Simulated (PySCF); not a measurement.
## Excited-state calculation of C₃H₈O₂Si₂

The run: excited-state calculation of C₃H₈O₂Si₂. Method and program: TDA BHandHLYP/def2-SVPD, vertical, gas phase, core orbitals frozen in the response (PySCF 2.14.0).

The geometry comes from this level: GFN2-xTB. It belongs to a series of runs on one base structure; here: BHandHLYP/def2-SVPD; 3 states, TDA; grid level 1; aux def2-universal-jkfit.

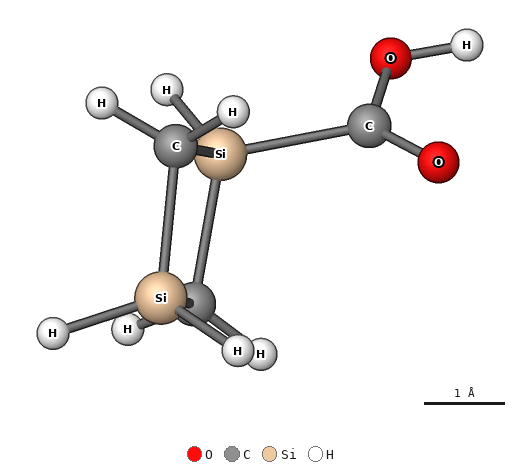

Fig. 1: The structure as given in the input (ball-and-stick view, seen at a tilt).

The input:
```
{"job": {"kind": "uv", "xc": "BHandHLYP", "basis": "def2-SVPD", "nstates": 3, "ntriplets": 5, "tda": true, "scf": {"aux": "def2-universal-jkfit"}, "grid": 1}, "charge": 0, "multiplicity": 1}
O      2.151980    -0.253866     1.324958
C      1.992498     0.274018     0.252500
O      3.014723     0.811107    -0.427511
Si     0.330452     0.457155    -0.676839
C     -1.050995     1.056208     0.509790
Si    -1.880765    -0.679270     0.520337
C     -0.581536    -1.225320    -0.789849
H      3.850287     0.706984     0.061960
H      0.609102     1.205779    -1.903531
H     -1.676368     1.841121     0.093640
H     -0.709371     1.408525     1.478991
H     -3.260966    -0.681305     0.025572
H     -1.801833    -1.390321     1.794628
H      0.009985    -2.094144    -0.515581
H     -1.001608    -1.428680    -1.770975
```

The first line tells a small driver script what to run in PySCF; the rest is the geometry in Å.

Hardware: 1 CPU thread, shared host.

Launch command:
```bash
OMP_NUM_THREADS=1 python <driver script> task.json out
```

What the program printed:
```
final grid: 58504 points
cycle   1  E = -847.9002446229  dE =  9.222e-01  |g| = 8.783e-01  |ddm| = 4.884e+00
cycle   2  E = -847.7910358146  dE =  1.092e-01  |g| = 1.194e+00  |ddm| = 1.862e+00
cycle   3  E = -848.0591348008  dE = -2.681e-01  |g| = 1.709e-01  |ddm| = 1.101e+00
cycle   4  E = -848.0641960697  dE = -5.061e-03  |g| = 6.837e-02  |ddm| = 2.040e-01
cycle   5  E = -848.0650940734  dE = -8.980e-04  |g| = 1.045e-02  |ddm| = 7.905e-02
cycle   6  E = -848.0651203869  dE = -2.631e-05  |g| = 3.661e-03  |ddm| = 1.836e-02
cycle   7  E = -848.0651243456  dE = -3.959e-06  |g| = 1.149e-03  |ddm| = 6.128e-03
cycle   8  E = -848.0651248647  dE = -5.191e-07  |g| = 4.015e-04  |ddm| = 2.528e-03
cycle   9  E = -848.0651249240  dE = -5.930e-08  |g| = 1.223e-04  |ddm| = 8.496e-04
cycle  10  E = -848.0651249295  dE = -5.439e-09  |g| = 2.672e-05  |ddm| = 2.885e-04
cycle  11  E = -848.0651249297  dE = -2.099e-10  |g| = 6.174e-06  |ddm| = 5.660e-05
converged SCF energy = -848.0651249297

Static polarisability (au): isotropic 90.294, principal 77.447 83.394 110.042

Singlet excitations
state   eV       nm        f      main configurations
  1   5.1997    238.4   0.00300   H->L 0.47, H-1->L 0.27, H-1->L+3 0.10
  2   6.4680    191.7   0.00034   H-1->L 0.48, H->L 0.44
  3   7.2058    172.1   0.00670   H-3->L 0.53, H-2->L 0.45

Triplet excitations (Tamm-Dancoff, eV): 4.4816 5.6948 6.2023 6.5138 6.7390
```

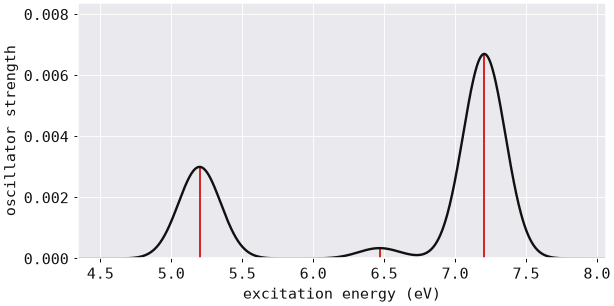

Fig. 2: Computed excitations as sticks (degenerate states added up, dark ones marked on the axis), with a Gaussian envelope of 0.35 eV full width at half maximum, scaled to the tallest. Of the 3 states the lowest lies at 5.20 eV (f = 0.003); the strongest line is at 7.21 eV, or 172 nm (f = 0.007).

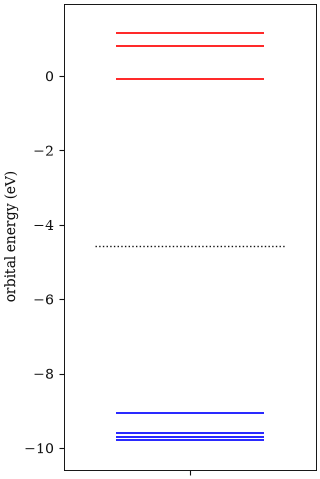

Fig. 3: Orbital energies near the frontier; the dotted line parts filled from empty levels, and levels within 0.02 eV of each other stand side by side. Highest filled −9.05 eV, lowest empty −0.08 eV, 8.97 eV apart.

Key numbers:

- outcome: converged
- total energy: −848.065125 hartree
- HOMO: −9.05 eV
- LUMO: −0.08 eV
- dipole moment: 1.59 D
- mean polarisability: 90.29 a.u.
- lowest singlet excitation: 5.20 eV
- wall time: 27 s
- peak memory: 0.88 GiB

Remarks:

Settings chosen away from the usual ones: BHandHLYP/def2-SVPD; 3 states, TDA; grid level 1; aux def2-universal-jkfit.

Hardware used: one thread of Arm Neoverse V2. The machine was shared with other jobs.
